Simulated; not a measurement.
# C2H10GeSn: what the fields show

The calculation's input:

```
crystal:
  periodic: [false, false, false]
  atoms:
    - {symbol: C, position_ang: [0.099180, -2.995707, 2.088607]}
    - {symbol: C, position_ang: [-0.810918, 0.893998, 0.014725]}
    - {symbol: Ge, position_ang: [1.636936, -1.833164, 1.578441]}
    - {symbol: Sn, position_ang: [0.986017, -0.281243, -0.467593]}
    - {symbol: H, position_ang: [-0.773733, -2.372068, 2.361575]}
    - {symbol: H, position_ang: [0.370888, -3.629490, 2.954998]}
    - {symbol: H, position_ang: [-0.181652, -3.649252, 1.240569]}
    - {symbol: H, position_ang: [2.866536, -2.729424, 1.233109]}
    - {symbol: H, position_ang: [2.034503, -0.953325, 2.805347]}
    - {symbol: H, position_ang: [2.276363, 0.812236, -0.884985]}
    - {symbol: H, position_ang: [0.645488, -1.249391, -1.877383]}
    - {symbol: H, position_ang: [-1.645506, 0.210590, 0.260528]}
    - {symbol: H, position_ang: [-0.605522, 1.546861, 0.883809]}
    - {symbol: H, position_ang: [-1.093192, 1.518014, -0.854186]}
basis:
  gaussian: {orbitals: def2-SVPD}
hamiltonian: {xc: pbe0}
output: {forces: true, orbitals: {seedname: orbitals}}
```

Launched as:

```sh
dft run input.yaml --threads 2 --pin off --max-ram 4350MiB --events-out events.jsonl --progress --plain --runs-dir runs
```

Geometry: BLYP-D3(BJ)/def2-SVP; core potentials replace the inner electrons of Sn.

Theory: isolated molecule in a Gaussian basis; Kohn-Sham density functional theory, functional PBE0.

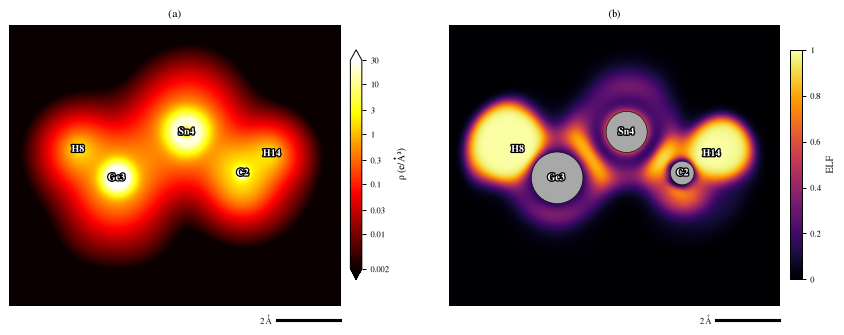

Figure 1. (a) electron density; (b) ELF on the plane of atoms Sn4, Ge3 and H8. Grey discs cover the atomic cores in the ELF map.

**Interpret the plot.**

- The section cuts through C, Ge, Sn and H sites.
- C–Sn (2.20 Å): ρ at the midpoint is about 0.63 e/Å³; the ELF peaks at about 0.90 in the valence shell of C, 0.7 Å from its nucleus, and drops to about 0.15 between the two atoms.
- Sn–Ge (2.65 Å): the density is about 0.46 e/Å³ at the midpoint; the ELF peaks at about 0.80 between the atoms (a covalent bond).
- C–H (1.11 Å): the density is about 1.9 e/Å³ at the midpoint; the ELF climbs to about 1 towards the hydrogen, as it does in any bond to H: an ordinary covalent bond to hydrogen.
- Ge–H (1.56 Å): ρ at the midpoint is about 0.99 e/Å³; the ELF climbs to about 1 towards the hydrogen.

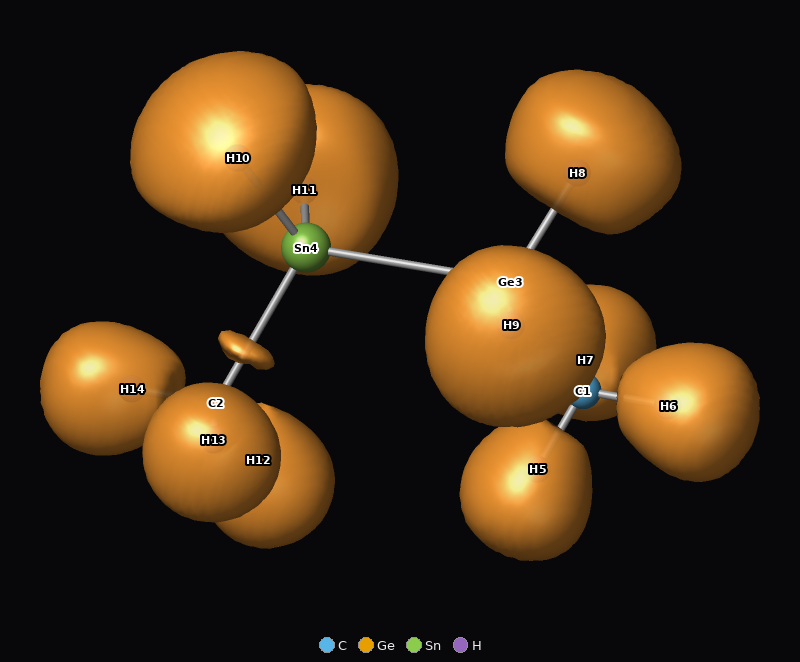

Figure 2. Isosurface of the ELF at 0.85 (orange), seen at a tilt. Core shells and regions of very low density are left out.

**Where are the electrons localised?**

At this value the surface marks out ten regions around hydrogen nuclei, one lobe of the valence shell of C pointing towards Ge (polar bonds) and one lobe of the valence shell of C pointing towards Sn (polar bonds). Along the contacts the grid gives the following. C–Ge (1.99 Å): the ELF peaks at about 0.90 in the valence shell of C, 0.7 Å from its nucleus, and is about 0.70 at the midpoint.

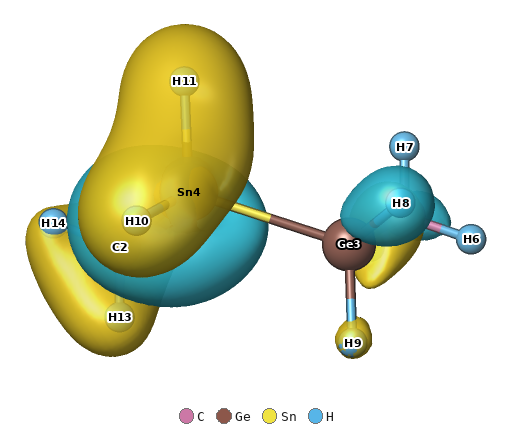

Figure 3. The HOMO−1 at ±0.08 Å⁻³ᐟ² (yellow and cyan are the two phases), seen from one side.

**What is the character of this orbital?**

Its weight (Hirshfeld) is mainly on C2 (about 35 %), Sn4 (about 30 %), H10 (about 10 %) and H11 (about 10 %). Its energy is −8.25 eV.

The run behind this (14 atoms in its input) took 25 s on 2 threads of Intel Xeon at 2.5 GHz (Skylake/Cascade Lake). The host was shared with other jobs. The program was a development build.
